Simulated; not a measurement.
# CH5AgO (SMILES [CH3][Ag-][OH2+]): HF/def2-SVPD (core potential)

Aim: the vertical ionisation energy of CH5AgO at HF/def2-SVPD (core potential), from 2 runs. 

The calculation is run with an electronic-structure code.

16 further runs of the same task are left out: 16 set aside as unsound or not needed. Runs told in other sessions of the task aren't counted.

**1. Starting point**

CH5AgO: 8 atoms, total charge 0, spin state singlet. SMILES: `[CH3][Ag-][OH2+]`. The shape is that of a PBE0-D4/def2-TZVP optimisation. This is one conformer, not always the lowest.

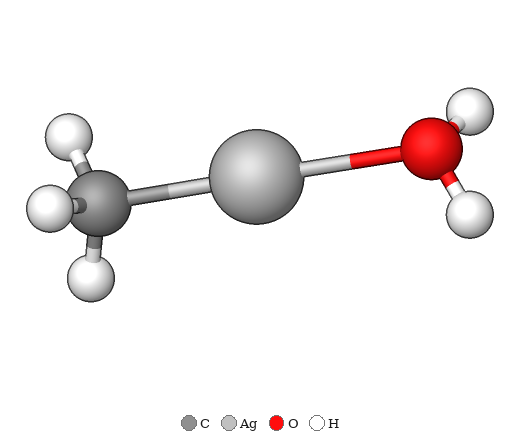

Viewed from a chosen angle; carbon grey, silver light grey, oxygen red, hydrogen white.

**2. The energy at HF/def2-SVPD (core potential)**

Input file job.yaml:

```yaml
crystal:
  periodic: [false, false, false]
  atoms:
    - symbol: C
      position_ang: [-0.982700, 1.495400, -0.424800]
    - symbol: Ag
      position_ang: [0.182000, -0.107000, 0.147200]
    - symbol: O
      position_ang: [1.451400, -1.886900, 0.757600]
    - symbol: H
      position_ang: [-0.451800, 2.085500, -1.174000]
    - symbol: H
      position_ang: [-1.923600, 1.139400, -0.847900]
    - symbol: H
      position_ang: [-1.192200, 2.121700, 0.444300]
    - symbol: H
      position_ang: [0.922300, -2.630400, 1.061400]
    - symbol: H
      position_ang: [1.994700, -2.217700, 0.036200]
basis:
  gaussian: {orbitals: def2-SVPD}
hamiltonian: {xc: hf}
accuracy: high
output: {orbitals: {seedname: orbitals}}
```

Run with:

```
$ dft run job.yaml --threads 1 --pin off --max-ram 2610MiB --events-out events.jsonl --progress --plain --runs-dir runs
```

Output:

```text
Warning: RAYON_NUM_THREADS=1 ignored (pool sized by the plan → 1); use --threads N
Functional definition: HF
  name "HF"
  exchange = exact_x
  correlation = 0
2378 factors; integrals over basis functions are off by at most 3.0e-9 eV
mean field evaluation 1: about -7115.2219 eV, gradient 4.0e1 eV
mean field evaluation 2: about -7115.3529 eV, gradient 4.0e1 eV
mean field evaluation 4: about -7118.8835 eV, gradient 2.8e0 eV
mean field evaluation 8: about -7118.9260 eV, gradient 3.0e-1 eV
mean field evaluation 16: about -7118.9268 eV, gradient 2.8e-8 eV
mean field -7118.92677585 eV, -261.6157336305 hartree, gradient 1.3e-8 eV, S^2 0.000000; 0 other end points of the search recorded, 0 dependent functions left out
reference -7118.92677585 eV, -261.6157336305 hartree; 19, 19 occupied and 98, 98 virtual orbitals, 2378 factors
Total energy: -7118.92677585 eV, -261.6157336305 hartree
```

Run time: 2.9 s. Hardware: 1 thread of Intel Xeon 6975P-C (Granite Rapids), shared host; peak memory 0.38 GiB.

**3. The doublet cation**

Input file in.yaml:

```yaml
crystal:
  periodic: [false, false, false]
  atoms:
    - {symbol: C, position_ang: [-0.982700, 1.495400, -0.424800]}
    - {symbol: Ag, position_ang: [0.182000, -0.107000, 0.147200]}
    - {symbol: O, position_ang: [1.451400, -1.886900, 0.757600]}
    - {symbol: H, position_ang: [-0.451800, 2.085500, -1.174000]}
    - {symbol: H, position_ang: [-1.923600, 1.139400, -0.847900]}
    - {symbol: H, position_ang: [-1.192200, 2.121700, 0.444300]}
    - {symbol: H, position_ang: [0.922300, -2.630400, 1.061400]}
    - {symbol: H, position_ang: [1.994700, -2.217700, 0.036200]}
basis:
  gaussian: {orbitals: def2-SVPD}
total_charge: 1
magnetization: {spin_polarized: true, initial_magnetization: 1}
hamiltonian: {xc: hf}
accuracy: high
output: {orbitals: {seedname: orbitals}}
```

Run with:

```
$ dft run in.yaml --threads 1 --pin off --max-ram 2610MiB --events-out events.jsonl --progress --plain --runs-dir runs
```

Output:

```text
Warning: RAYON_NUM_THREADS=1 ignored (pool sized by the plan → 1); use --threads N
Functional definition: HF
  name "HF"
  exchange = exact_x
  correlation = 0
2377 factors; integrals over basis functions are off by at most 3.0e-9 eV
mean field evaluation 1: about -7106.2698 eV, gradient 3.9e1 eV
mean field evaluation 2: about -7106.3884 eV, gradient 3.9e1 eV
mean field evaluation 4: about -7112.5549 eV, gradient 2.6e0 eV
mean field evaluation 8: about -7112.6766 eV, gradient 2.6e-1 eV
mean field evaluation 16: about -7112.6787 eV, gradient 2.5e-8 eV
mean field -7112.67866282 eV, -261.3861197119 hartree, gradient 2.7e-8 eV, S^2 0.769500; 0 other end points of the search recorded, 0 dependent functions left out
reference -7112.67866282 eV, -261.3861197119 hartree; 19, 18 occupied and 98, 99 virtual orbitals, 2377 factors
Total energy: -7112.67866282 eV, -261.3861197119 hartree
```

Wall time 4.2 s (1 thread of Intel Xeon 6975P-C (Granite Rapids), shared host); peak memory 0.44 GiB.

**4. What came out**

At HF/def2-SVPD (core potential):

| quantity | value |
| --- | --- |
| singlet CH5AgO: total energy | -261.61573 Eh |
| singlet CH5AgO: HOMO energy | -7.64 eV |
| singlet CH5AgO: LUMO energy | 1.05 eV |
| singlet CH5AgO: HOMO–LUMO gap | 8.69 eV |
| doublet cation: total energy | -261.38612 Eh |
| doublet cation: HOMO energy (highest over α and β) | -16.54 eV |
| doublet cation: LUMO energy (lowest over α and β) | -5.33 eV |
| doublet cation: ⟨S²⟩ | 0.770 |
| vertical ionisation energy (to the doublet cation) | 6.248 eV |

What this shows: The vertical ionisation energy comes to 6.25 eV (144 kcal/mol). The negative HOMO energy of the first species, 7.64 eV, lies 1.39 eV above that difference.
